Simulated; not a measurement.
# Lu2ScN3: a trial structure relaxed, part 2 of 4

The task: take a trial cell of Lu2ScN3 to zero force and stress.

DFT PBE, scalar-relativistic, plane waves, PAW. The steps go on from the part before.

## 3. A loose first relaxation

input.yaml: that of step 2 with these lines changed.

```diff
@@ -25 +25,6 @@
   eigenvalues: true
+relax:
+  adjacent_minimum: "off"
+  f_tol: 0.04
+  max_steps: 70
+  cell: { stress_tol: 0.4 }
```

The run is started by

```sh
$ dft run input.yaml --threads 1 --pin off --max-ram 2560MiB --backend cpu --events-out ev --progress --plain --runs-dir out
```

The program printed:

```text
Warning: RAYON_NUM_THREADS=1 ignored (pool sized by the plan → 1); use --threads N
Engine: dft, aarch64-unknown-linux-gnu
Pseudopotentials: kind: paw
Pseudopotential: Lu, paw, valence charge 25, recommended cutoff 420 eV (normal), Lu.paw
Pseudopotential: Sc, paw, valence charge 11, recommended cutoff 420 eV (normal), Sc.paw
Pseudopotential: N, paw, valence charge 5, recommended cutoff 420 eV (normal), N.paw
Functional definition: PBE
  parameter kappa = 0.804
  parameter beta = 0.06672455060314922
  exchange = pbe_x(kappa = kappa, mu = beta*pi^2/3)
  correlation = pbe_c(beta = beta)
Crystal: 6 atoms, lattice volume = 111.943 Å³
Basis set: ecut = 420 eV, 2199 PW (Γ), exchange–correlation on 80×80×60 points (8 copies of the dense FFT grid, shifted against one another)
Bands: 46, of which v1, the nominal top of the filled ones, is band 38 counted from 1 (37 counted from 0)
Symmetry: 24 space group operations
Space group: P6/mmm (ITA 191), of the structure as read, at distance tolerance 4.8e-5 Å
k-points: 21 of 144
Non-local potential: Lu, projectors of the file, l = 0: 3, l = 1: 2, l = 2: 2, l = 3: 3
Non-local potential: Sc, projectors of the file, l = 0: 3, l = 1: 2, l = 2: 3, l = 3: 1
Non-local potential: N, projectors of the file, l = 0: 2, l = 1: 2, l = 2: 1
PAW form: soft (Blöchl's): semilocal exchange-correlation on the pseudo side does not see the compensation charge
PAW one-centre angular grid: Lu, 590 points (default); XC on 64 Gauss nodes
PAW one-centre angular grid: Sc, 590 points (default); XC on 64 Gauss nodes
PAW one-centre angular grid: N, 110 points (default); XC on 64 Gauss nodes
Initial density: superposition of atomic densities (neutral atoms: chi_scale 0, normalization atom), corrected by the library's trained network
Initial wavefunctions: pseudopotential atomic-orbital guess
Functional: x = pbe(κ = 0.804, μ = 0.2195149727645171), c = pbe(β = 0.06672455060314922)
SCF iter   1: F=—  HF=-32735.475862 eV  |F-HF|=—  |Δ(HF+E_count)|=         —  Δρ=2.38e-1  dr2=1.51e2  ethr=1.77e-3  ⟨swp⟩=9.4  Hψ=5888  notcnv=0
preconditioner: auto → LDOS  [metal: Δε(μ)=0.035 eV  Ē_g=9.591 eV  σ=0.100 eV  W_gap=0.19  n_scr=26 (ndim 8)  ℏωp=28.1 eV  f_vac=0.031  D(μ)=14.74/eV (n_scr^D=216)  β→1.0]
SCF iter   2: F=—  HF=-32731.672324 eV  |F-HF|=—  |Δ(HF+E_count)|=    3.80e0  Δρ=1.27e-1  dr2=1.76e1  ethr=1.77e-3  ⟨swp⟩=4.7  Hψ=2679  notcnv=0  defer=24
SCF iter   3: F=—  HF=-32730.299731 eV  |F-HF|=—  |Δ(HF+E_count)|=    1.37e0  Δρ=9.27e-2  dr2=1.93e1  ethr=1.77e-3  ⟨swp⟩=4.2  Hψ=2273  notcnv=0  defer=31
SCF iter   4: F=—  HF=-32729.794394 eV  |F-HF|=—  |Δ(HF+E_count)|=   5.05e-1  Δρ=4.17e-2  dr2=1.18e0  ethr=1.77e-3  ⟨swp⟩=4.7  Hψ=2913  notcnv=0  defer=20
SCF iter   5: F=—  HF=-32729.353718 eV  |F-HF|=—  |Δ(HF+E_count)|=   4.41e-1  Δρ=2.63e-2  dr2=1.29e0  ethr=1.55e-3  ⟨swp⟩=3.3  Hψ=2522  notcnv=0  defer=27
SCF iter   6: F=—  HF=-32729.296904 eV  |F-HF|=—  |Δ(HF+E_count)|=   5.68e-2  Δρ=6.29e-3  dr2=3.40e-2  ethr=1.55e-3  ⟨swp⟩=3.0  Hψ=1305  notcnv=0  defer=25
SCF iter   7: F=—  HF=-32729.289674 eV  |F-HF|=—  |Δ(HF+E_count)|=   7.23e-3  Δρ=1.78e-3  dr2=5.14e-3  ethr=4.47e-5  ⟨swp⟩=3.3  Hψ=2381  notcnv=0  defer=24
SCF iter   8: F=—  HF=-32729.289885 eV  |F-HF|=—  |Δ(HF+E_count)|=   2.11e-4  Δρ=7.29e-4  dr2=7.28e-4  ethr=6.76e-6  ⟨swp⟩=2.3  Hψ=1629  notcnv=0  defer=24
SCF iter   9: F=—  HF=-32729.289920 eV  |F-HF|=—  |Δ(HF+E_count)|=   3.51e-5  Δρ=3.35e-4  dr2=1.27e-4  ethr=9.58e-7  ⟨swp⟩=2.3  Hψ=1615  notcnv=0  defer=24
SCF iter  10: F=—  HF=-32729.289909 eV  |F-HF|=—  |Δ(HF+E_count)|=   1.12e-5  Δρ=7.82e-5  dr2=8.07e-6  ethr=1.68e-7  ⟨swp⟩=2.3  Hψ=1661  notcnv=0  defer=24
SCF iter  11: F=—  HF=-32729.289948 eV  |F-HF|=—  |Δ(HF+E_count)|=   3.87e-5  Δρ=1.85e-5  dr2=2.89e-7  ethr=1.06e-8  ⟨swp⟩=2.1  Hψ=1689  notcnv=0  defer=24
SCF iter  12: F=-32729.289948 eV  HF=-32729.289948 eV  |F-HF|=1.46e-9  |Δ(HF+E_count)|=   2.35e-8  Δρ=4.62e-6  dr2=2.31e-8  ethr=1.32e-10  ⟨swp⟩=14.0  Hψ=6529  notcnv=0
SCF 1 converged in 12 iterations: F = -32729.289948 eV  dr2 = 2.31e-8
relax step   1: F+E_penalty+E_count = -32729.28994796 eV  Δ(F+E_penalty+E_count) = +0.000e0 eV  max|allowed force component| = 1.079e-16 eV/Å  Δτ_max = 0.0000 Å  P = +78.979 GPa  Ω = 111.943 Å³  (12 SCF iters, dr2 threshold 1.00e-7 eV, accepted)
Crystal: 6 atoms, lattice volume = 122.787 Å³
Basis set: ecut = 420 eV, 2379 PW (Γ), exchange–correlation on 80×80×60 points (8 copies of the dense FFT grid, shifted against one another)
Initial density: handed on by an earlier stage of this run
Initial wavefunctions: those handed on with the density
iter 1 solved again at ethr=2.14e-3 eV; its pass at ethr=3.10e-3 eV (dr2=1.62e0 eV) is discarded
SCF iter   1: F=—  HF=-32736.435258 eV  |F-HF|=—  |Δ(HF+E_count)|=         —  Δρ=3.15e-2  dr2=1.63e0  ethr=2.14e-3  ⟨swp⟩=1.3  Hψ=7179  notcnv=0
preconditioner: auto → Kerker (q_TF=auto, 2.519 Å⁻¹)  [metal: Δε(μ)=0.020 eV  Ē_g=5.754 eV  σ=0.100 eV  W_gap=0.11  n_scr=32 (ndim 8)  ℏωp=24.2 eV  f_vac=0.000  D(μ)=10.41/eV (n_scr^D=136)]
SCF iter   2: F=—  HF=-32736.238518 eV  |F-HF|=—  |Δ(HF+E_count)|=   1.97e-1  Δρ=1.41e-2  dr2=4.88e-1  ethr=2.14e-3  ⟨swp⟩=3.7  Hψ=1888  notcnv=0
SCF iter   3: F=—  HF=-32736.200562 eV  |F-HF|=—  |Δ(HF+E_count)|=   3.80e-2  Δρ=3.93e-3  dr2=2.48e-2  ethr=6.42e-4  ⟨swp⟩=3.1  Hψ=1916  notcnv=0  defer=13
SCF iter   4: F=—  HF=-32736.196884 eV  |F-HF|=—  |Δ(HF+E_count)|=   3.68e-3  Δρ=2.97e-3  dr2=1.53e-2  ethr=3.26e-5  ⟨swp⟩=3.0  Hψ=2564  notcnv=0  defer=13
SCF iter   5: F=—  HF=-32736.196453 eV  |F-HF|=—  |Δ(HF+E_count)|=   4.31e-4  Δρ=2.14e-3  dr2=4.60e-3  ethr=2.02e-5  ⟨swp⟩=3.0  Hψ=2184  notcnv=0  defer=13
SCF iter   6: F=—  HF=-32736.195535 eV  |F-HF|=—  |Δ(HF+E_count)|=   9.18e-4  Δρ=8.98e-4  dr2=1.05e-3  ethr=6.05e-6  ⟨swp⟩=2.6  Hψ=1978  notcnv=0  defer=15
SCF iter   7: F=—  HF=-32736.195537 eV  |F-HF|=—  |Δ(HF+E_count)|=   2.01e-6  Δρ=3.26e-4  dr2=1.25e-4  ethr=1.38e-6  ⟨swp⟩=2.9  Hψ=1809  notcnv=0  defer=15
SCF iter   8: F=—  HF=-32736.195580 eV  |F-HF|=—  |Δ(HF+E_count)|=   4.34e-5  Δρ=9.28e-5  dr2=8.15e-6  ethr=1.64e-7  ⟨swp⟩=3.1  Hψ=2190  notcnv=0  defer=16
SCF iter   9: F=—  HF=-32736.195585 eV  |F-HF|=—  |Δ(HF+E_count)|=   4.44e-6  Δρ=4.20e-5  dr2=2.36e-6  ethr=1.07e-8  ⟨swp⟩=3.3  Hψ=2511  notcnv=0  defer=16
SCF iter  10: F=-32736.195585 eV  HF=-32736.195585 eV  |F-HF|=4.66e-9  |Δ(HF+E_count)|=   4.26e-7  Δρ=1.42e-5  dr2=3.00e-7  ethr=7.89e-10  ⟨swp⟩=13.0  Hψ=7409  notcnv=0
SCF 2 converged in 10 iterations: F = -32736.195585 eV  dr2 = 3.00e-7
relax step   2: F+E_penalty+E_count = -32736.19558521 eV  Δ(F+E_penalty+E_count) = -6.906e0 eV  max|allowed force component| = 4.472e-17 eV/Å  Δτ_max = 0.0000 Å  P = +52.911 GPa  Ω = 122.787 Å³  energy of the carried Pulay correction = -5.903e-2 eV  (10 SCF iters, dr2 threshold 6.00e-7 eV, accepted)
Crystal: 6 atoms, lattice volume = 133.518 Å³
Basis set: ecut = 420 eV, 2599 PW (Γ), exchange–correlation on 80×80×60 points (8 copies of the dense FFT grid, shifted against one another)
iter 1 solved again at ethr=2.06e-3 eV; its pass at ethr=3.10e-3 eV (dr2=1.56e0 eV) is discarded
SCF iter   1: F=—  HF=-32741.340987 eV  |F-HF|=—  |Δ(HF+E_count)|=         —  Δρ=2.89e-2  dr2=1.57e0  ethr=2.06e-3  ⟨swp⟩=1.5  Hψ=7004  notcnv=0
preconditioner: auto → Kerker (q_TF=auto, 2.484 Å⁻¹)  [metal: Δε(μ)=0.026 eV  Ē_g=5.283 eV  σ=0.100 eV  W_gap=0.15  n_scr=32 (ndim 8)  ℏωp=23.2 eV  f_vac=0.003  D(μ)=10.56/eV (n_scr^D=124)]
SCF iter   2: F=—  HF=-32741.178251 eV  |F-HF|=—  |Δ(HF+E_count)|=   1.63e-1  Δρ=1.41e-2  dr2=5.08e-1  ethr=2.06e-3  ⟨swp⟩=3.3  Hψ=1899  notcnv=0
SCF iter   3: F=—  HF=-32741.146162 eV  |F-HF|=—  |Δ(HF+E_count)|=   3.21e-2  Δρ=3.57e-3  dr2=1.94e-2  ethr=6.68e-4  ⟨swp⟩=3.1  Hψ=1862  notcnv=0  defer=9
SCF iter   4: F=—  HF=-32741.146007 eV  |F-HF|=—  |Δ(HF+E_count)|=   1.55e-4  Δρ=2.95e-3  dr2=1.49e-2  ethr=2.55e-5  ⟨swp⟩=3.0  Hψ=2519  notcnv=0  defer=9
SCF iter   5: F=—  HF=-32741.146617 eV  |F-HF|=—  |Δ(HF+E_count)|=   6.11e-4  Δρ=2.79e-3  dr2=8.60e-3  ethr=1.96e-5  ⟨swp⟩=3.0  Hψ=2293  notcnv=0  defer=9
SCF iter   6: F=—  HF=-32741.144853 eV  |F-HF|=—  |Δ(HF+E_count)|=   1.76e-3  Δρ=1.49e-3  dr2=2.70e-3  ethr=1.13e-5  ⟨swp⟩=2.0  Hψ=1843  notcnv=0  defer=12
SCF iter   7: F=—  HF=-32741.144621 eV  |F-HF|=—  |Δ(HF+E_count)|=   2.32e-4  Δρ=4.49e-4  dr2=3.09e-4  ethr=3.56e-6  ⟨swp⟩=3.0  Hψ=2010  notcnv=0  defer=12
SCF iter   8: F=—  HF=-32741.144761 eV  |F-HF|=—  |Δ(HF+E_count)|=   1.40e-4  Δρ=2.26e-4  dr2=6.87e-5  ethr=4.07e-7  ⟨swp⟩=3.4  Hψ=2422  notcnv=0  defer=11
SCF iter   9: F=—  HF=-32741.144756 eV  |F-HF|=—  |Δ(HF+E_count)|=   5.31e-6  Δρ=6.99e-5  dr2=6.93e-6  ethr=9.04e-8  ⟨swp⟩=2.6  Hψ=1920  notcnv=0  defer=11
SCF iter  10: F=—  HF=-32741.144756 eV  |F-HF|=—  |Δ(HF+E_count)|=   2.16e-7  Δρ=2.45e-5  dr2=7.83e-7  ethr=9.12e-9  ⟨swp⟩=3.2  Hψ=2306  notcnv=0  defer=11
SCF iter  11: F=-32741.144756 eV  HF=-32741.144756 eV  |F-HF|=1.23e-7  |Δ(HF+E_count)|=   1.18e-7  Δρ=9.30e-6  dr2=2.35e-7  ethr=7.89e-10  ⟨swp⟩=12.8  Hψ=6031  notcnv=0
SCF 3 converged in 11 iterations: F = -32741.144756 eV  dr2 = 2.35e-7
relax step   3: F+E_penalty+E_count = -32741.14475616 eV  Δ(F+E_penalty+E_count) = -4.949e0 eV  max|allowed force component| = 1.203e-16 eV/Å  Δτ_max = 0.0000 Å  P = +33.998 GPa  Ω = 133.518 Å³  energy of the carried Pulay correction = -1.144e-1 eV  (11 SCF iters, dr2 threshold 6.00e-7 eV, accepted)
[... from here on, the SCF cycles and remarks between the steps are left out ...]
relax step   4: F+E_penalty+E_count = -32744.49937821 eV  Δ(F+E_penalty+E_count) = -3.355e0 eV  max|allowed force component| = 5.513e-17 eV/Å  Δτ_max = 0.0000 Å  P = +19.761 GPa  Ω = 143.356 Å³  energy of the carried Pulay correction = -1.644e-1 eV  (10 SCF iters, dr2 threshold 6.00e-7 eV, accepted)
relax step   5: F+E_penalty+E_count = -32746.47103055 eV  Δ(F+E_penalty+E_count) = -1.972e0 eV  max|allowed force component| = 3.845e-17 eV/Å  Δτ_max = 0.0000 Å  P = +8.718 GPa  Ω = 151.341 Å³  energy of the carried Pulay correction = -2.070e-1 eV  (9 SCF iters, dr2 threshold 6.00e-7 eV, accepted)
relax step   6: F+E_penalty+E_count = -32747.23686621 eV  Δ(F+E_penalty+E_count) = -7.658e-1 eV  max|allowed force component| = 1.831e-17 eV/Å  Δτ_max = 0.0000 Å  P = +2.034 GPa  Ω = 152.305 Å³  energy of the carried Pulay correction = -2.244e-1 eV  (8 SCF iters, dr2 threshold 6.00e-7 eV, accepted)
relax step   7: F+E_penalty+E_count = -32747.41070874 eV  Δ(F+E_penalty+E_count) = -1.738e-1 eV  max|allowed force component| = 3.759e-18 eV/Å  Δτ_max = 0.0000 Å  P = +0.529 GPa  Ω = 147.078 Å³  energy of the carried Pulay correction = -2.149e-1 eV  (10 SCF iters, dr2 threshold 6.00e-7 eV, accepted)
relax step   8: F+E_penalty+E_count = -32747.43345145 eV  Δ(F+E_penalty+E_count) = -2.274e-2 eV  max|allowed force component| = 2.313e-18 eV/Å  Δτ_max = 0.0000 Å  P = +0.155 GPa  Ω = 144.224 Å³  energy of the carried Pulay correction = -2.083e-1 eV  (9 SCF iters, dr2 threshold 6.00e-7 eV, accepted)
relax step   9: F+E_penalty+E_count = -32748.26256280 eV  Δ(F+E_penalty+E_count) = -8.291e-1 eV  max|allowed force component| = 6.361e-18 eV/Å  Δτ_max = 0.0000 Å  P = +4.595 GPa  Ω = 144.224 Å³  stress off target by 6.69e0 GPa  SCF on the basis re-selected at this cell (its energy is not comparable with the rows above)  (9 SCF iters)
relax step  10: F+E_penalty+E_count = -32748.39391043 eV  Δ(F+E_penalty+E_count) = -1.313e-1 eV  max|allowed force component| = 1.397e-18 eV/Å  Δτ_max = 0.0000 Å  P = +1.437 GPa  Ω = 149.337 Å³  energy of the carried Pulay correction = -7.804e-3 eV  (9 SCF iters, dr2 threshold 6.00e-7 eV, accepted)
relax step  11: F+E_penalty+E_count = -32748.39978597 eV  Δ(F+E_penalty+E_count) = -5.876e-3 eV  max|allowed force component| = 1.638e-18 eV/Å  Δτ_max = 0.0000 Å  P = -0.441 GPa  Ω = 153.979 Å³  energy of the carried Pulay correction = -1.647e-2 eV  (9 SCF iters, dr2 threshold 6.00e-7 eV, accepted)
relax step  12: F+E_penalty+E_count = -32748.40380549 eV  Δ(F+E_penalty+E_count) = -4.020e-3 eV  max|allowed force component| = 1.638e-18 eV/Å  Δτ_max = 0.0000 Å  P = -0.014 GPa  Ω = 152.799 Å³  energy of the carried Pulay correction = -1.411e-2 eV  (7 SCF iters, dr2 threshold 6.00e-7 eV, accepted)
iter 1 solved again at ethr=2.19e-7 eV; its pass at ethr=3.10e-3 eV (dr2=1.67e-4 eV) is discarded
SCF iter   1: F=—  HF=-32748.419168 eV  |F-HF|=—  |Δ(HF+E_count)|=         —  Δρ=3.03e-4  dr2=6.68e-5  ethr=2.19e-7  ⟨swp⟩=4.3  Hψ=8123  notcnv=0
preconditioner: auto → LDOS  [metal: Δε(μ)=0.021 eV  Ē_g=4.591 eV  σ=0.100 eV  W_gap=0.12  n_scr=32 (ndim 8)  ℏωp=21.7 eV  f_vac=0.022  D(μ)=6.79/eV (n_scr^D=68)  β→1.0]
SCF iter   2: F=—  HF=-32748.419335 eV  |F-HF|=—  |Δ(HF+E_count)|=   1.67e-4  Δρ=1.43e-4  dr2=5.36e-5  ethr=8.78e-8  ⟨swp⟩=2.0  Hψ=1576  notcnv=0
SCF iter   3: F=—  HF=-32748.419327 eV  |F-HF|=—  |Δ(HF+E_count)|=   7.65e-6  Δρ=5.84e-5  dr2=4.74e-6  ethr=7.05e-8  ⟨swp⟩=2.8  Hψ=1993  notcnv=0
SCF iter   4: F=—  HF=-32748.419322 eV  |F-HF|=—  |Δ(HF+E_count)|=   5.42e-6  Δρ=2.68e-5  dr2=4.50e-7  ethr=6.24e-9  ⟨swp⟩=3.0  Hψ=2221  notcnv=0
SCF iter   5: F=—  HF=-32748.419323 eV  |F-HF|=—  |Δ(HF+E_count)|=   9.70e-7  Δρ=9.01e-6  dr2=1.33e-7  ethr=5.92e-10  ⟨swp⟩=2.5  Hψ=1951  notcnv=0
SCF iter   6: F=—  HF=-32748.419323 eV  |F-HF|=—  |Δ(HF+E_count)|=   7.57e-8  Δρ=2.18e-6  dr2=7.38e-9  ethr=1.75e-10  ⟨swp⟩=2.5  Hψ=1678  notcnv=0
SCF iter   7: F=-32748.419323 eV  HF=-32748.419323 eV  |F-HF|=3.09e-10  |Δ(HF+E_count)|=   5.35e-9  Δρ=8.30e-7  dr2=1.09e-9  ethr=5.05e-12  ⟨swp⟩=7.1  Hψ=5170  notcnv=0
SCF 13 converged in 7 iterations: F = -32748.419323 eV  dr2 = 1.09e-9
relax step  13: F+E_penalty+E_count = -32748.41932300 eV  Δ(F+E_penalty+E_count) = -1.552e-2 eV  max|allowed force component| = 3.951e-18 eV/Å  Δτ_max = 0.0000 Å  P = +0.023 GPa  Ω = 152.799 Å³  stress off target by 4.78e-2 GPa  SCF on the basis re-selected at this cell (its energy is not comparable with the rows above)  (7 SCF iters)
basis re-selected at this cell: Δ(F+E_penalty+E_count) = -1.552e-2 eV, ΔP = +0.036 GPa vs the last step (what re-selecting the basis moved, of the pressure what is left beyond the Pulay correction that the steps carried, after the strain that the cell walked since its last selection, with what the two solves' SCF thresholds leave and, on support functions, any second-order correction that the steps lacked; it is no measure of the basis error at this ecutwfc). This SCF's stress stands 4.78e-2 GPa from its target on what of the cell is left free (relax.cell.stress_tol is 4.00e-1 GPa) and its largest allowed force component is 3.95e-18 eV/Å (relax.f_tol is 4.00e-2 eV/Å): within both
SCF converged after 7 iterations
Free energy (F): -32748.419323 eV
Harris-Foulkes:  -32748.419323 eV  (|F-HF|=3.09e-10)
Internal energy: -32748.385314 eV  (E = F + TS)
E sigma→0 (E₀):  -32748.402319 eV
Entropy (-TS):   -0.034009 eV (-5.668 meV/atom)
Fermi energy:    5.975828 eV
--- Per-component energies (eV) ---
  E_band       = -526.597847
  E_kinetic    = 1483.902962
  E_local      = -19199.172444  (includes V_loc(G=0)·N_el)
  E_nonlocal   = 1369.592818
  E_hartree    = 8077.605676
  E_xc         = -717.585081
  E_vxc        = -869.794764  (∫ρ·V_xc dr)
  E_paw        = -16082.376218  (= ΣΔE_a)
  E_vpaw       = 533.661229  (= ΣTr[D̂ρ^β])
  E_aug_tail   = 0.000360  (compensation charges beyond the density's cutoff)
  E_ewald      = -7680.353386
  E_smearing   = -0.034009  (= −TS)
  E_closure    = -0.000000  (closes the sum)
  Σ components = -32748.419323   (vs F -32748.419323, Δ=0.00e0)
--- Forces (eV/Å), atoms counted from 1 ---
  atom   1  Lu    -0.00000000    -0.00000000     0.00000000
  atom   2  Lu     0.00000000     0.00000000    -0.00000000
  atom   3  Sc     0.00000000    -0.00000000     0.00000000
  atom   4  N      0.00000000     0.00000000     0.00000000
  atom   5  N     -0.00000000     0.00000000     0.00000000
  atom   6  N      0.00000000     0.00000000     0.00000000
  max |Σ_I F_I| component: 5.78e-19 eV/Å
--- Stress (GPa, compression-positive) ---
        0.047799       0.000000       0.000000
        0.000000       0.047799       0.000000
        0.000000       0.000000      -0.027286
  P = ⅓ Tr σ = 0.0228 GPa (0.228 kbar)
--- Band table (eV; the first three rows and the last of 21) ---
  k-point 0: bands = ["-48.2304", "-48.2289", "-45.4406", "-24.0908", "-24.0908", "-23.7864", "-19.2706", "-19.2595", "-19.1008", "-19.1008", "-18.9668", "-18.9668", "-6.4098", "-5.3014", "-5.3014", "2.3554", "2.7089", "2.7089", "2.7502", "2.8198", "2.8272", "2.8272", "2.8366", "2.8648", "2.8648", "2.9189", "2.9189", "3.0049", "3.0216", "3.6377", "3.6377", "3.8252", "4.3894", "5.6499", "5.6499", "5.7027", "5.7027", "5.7194", "6.0460", "6.3572", "6.3572", "6.4299", "6.9192", "7.1655", "7.1655", "7.1906"]
  k-point 1: bands = ["-48.2259", "-48.2244", "-45.4369", "-24.0865", "-24.0865", "-23.8336", "-19.3923", "-19.3794", "-19.0863", "-19.0863", "-18.9546", "-18.9546", "-6.2873", "-5.2110", "-5.2110", "2.4092", "2.7103", "2.7218", "2.7218", "2.7943", "2.8175", "2.8175", "2.8441", "2.8634", "2.8634", "2.9120", "2.9120", "3.0221", "3.0366", "3.8076", "3.8076", "4.0002", "4.6089", "4.7165", "4.7165", "5.7130", "5.7189", "5.7189", "6.1494", "6.5891", "6.5891", "6.8471", "6.8471", "6.9374", "8.3061", "8.9252"]
  k-point 2: bands = ["-48.2213", "-48.2198", "-45.4332", "-24.0823", "-24.0823", "-23.8805", "-19.5110", "-19.4966", "-19.0718", "-19.0718", "-18.9424", "-18.9424", "-6.1612", "-5.1152", "-5.1152", "2.4491", "2.6613", "2.7351", "2.7351", "2.7750", "2.7798", "2.7798", "2.8514", "2.8776", "2.8776", "2.9064", "2.9064", "3.0225", "3.0655", "3.9841", "3.9841", "4.0010", "4.0010", "4.1446", "4.1605", "5.7507", "5.7507", "6.2582", "6.7318", "6.7318", "6.7546", "6.7546", "7.2129", "7.7372", "8.6253", "8.6253"]
  k-point 20: bands = ["-48.2206", "-48.2206", "-45.4332", "-24.0823", "-24.0823", "-23.8805", "-19.5038", "-19.5038", "-19.0779", "-19.0079", "-19.0079", "-18.9360", "-5.6729", "-5.6729", "-5.1218", "2.6755", "2.6755", "2.6947", "2.6947", "2.7352", "2.7796", "2.8591", "2.8721", "2.8721", "2.9050", "2.9050", "2.9109", "2.9808", "2.9808", "3.9221", "4.1443", "4.1443", "4.3872", "4.3872", "4.4573", "5.2755", "5.5418", "5.5418", "6.3270", "6.3270", "6.5923", "6.5923", "6.9286", "8.5750", "9.2164", "9.5348"]
--- Relaxed structure (11 steps of the walk, 11 accepted, 2 SCFs on fresh bases) ---
  F+E_penalty+E_count = -32748.41932300 eV   max|allowed force component| = 3.951e-18 eV/Å   (the final SCF, on the basis selected at the relaxed cell)
  cell:  # Å, volume = 152.7994 Å³
    - [7.110422143155901, 6.93654781087424e-33, -3.099308596348064e-33]
    - [-3.5552110715779506, 6.157806207604403, 5.0006142706660644e-33]
    - [-1.3465027411764564e-33, 2.5807969205882085e-33, 3.489797455130376]
  atoms:
    - { symbol: Lu, position: [0.3333333333333333, 0.6666666666666666, 0.5] }
    - { symbol: Lu, position: [0.6666666666666666, 0.3333333333333333, 0.5] }
    - { symbol: Sc, position: [-7.416646256229955e-34, -8.598443003207275e-35, 3.0556089694534757e-35] }
    - { symbol: N, position: [0.5, 7.950292892327209e-35, 0.5] }
    - { symbol: N, position: [-1.0092302029285875e-35, 0.5, 0.5] }
    - { symbol: N, position: [0.5, 0.5, 0.5] }
```

It took 2.9 min on 1 thread of Arm Neoverse V1, shared host; peak memory 0.48 GiB.

Relaxation path:

```csv
step,energy from step 1 (eV/cell),largest force component (eV/Å),pressure (GPa),volume (Å³)
1,0.0000,0.0000,78.98,111.94
2,-6.9056,0.0000,52.91,122.79
3,-11.8548,0.0000,34.00,133.52
4,-15.2094,0.0000,19.76,143.36
5,-17.1811,0.0000,8.72,151.34
6,-17.9469,0.0000,2.03,152.30
7,-18.1208,0.0000,0.53,147.08
8,-18.1435,0.0000,0.15,144.22
9,-18.9726,0.0000,4.59,144.22
10,-19.1040,0.0000,1.44,149.34
11,-19.1098,0.0000,-0.44,153.98
12,-19.1139,0.0000,-0.01,152.80
13,-19.1294,0.0000,0.02,152.80
```

Step 1 is the start. Steps 9, 13 each repeat the geometry before them on a plane-wave basis chosen anew, so the energy can jump there without any move.

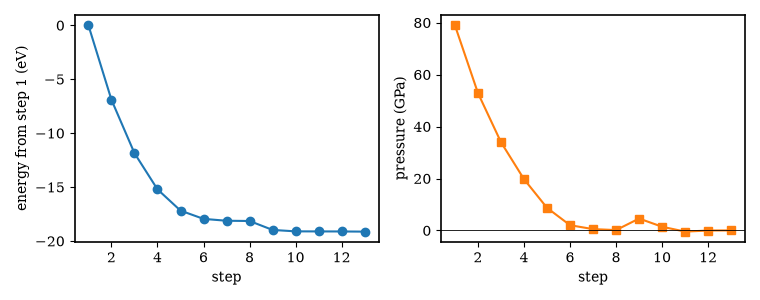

Energy and pressure along the relaxation.

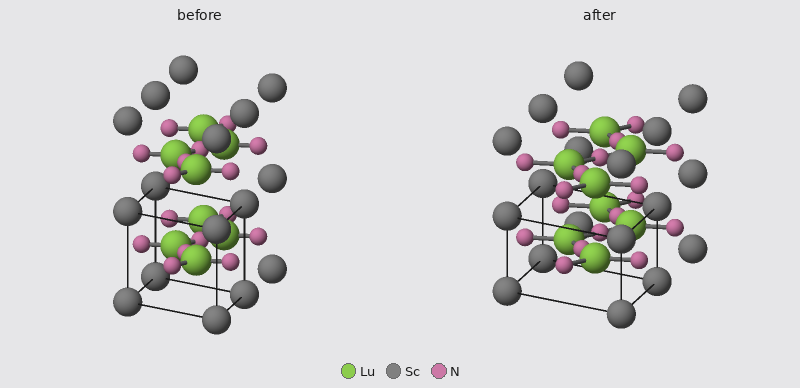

The structure before (left) and after (right) the relaxation, drawn at the same scale.

|  | before | after | change |
| --- | --- | --- | --- |
| a (Å) | 5.540 | 7.110 | +28.4 % |
| b (Å) | 5.540 | 7.110 | +28.4 % |
| c (Å) | 4.212 | 3.490 | -17.1 % |
| volume (Å³/atom) | 18.66 | 25.47 | +36.5 % |
| shortest distance (Å) | 1.599 | 2.053 | +28.4 % |
| space group (0.01 Å) | P6/mmm | P6/mmm | same |

Forces and stress were held to the start's 24 operations: a distortion of lower symmetry was not tested.

[end of part 2 of 4]
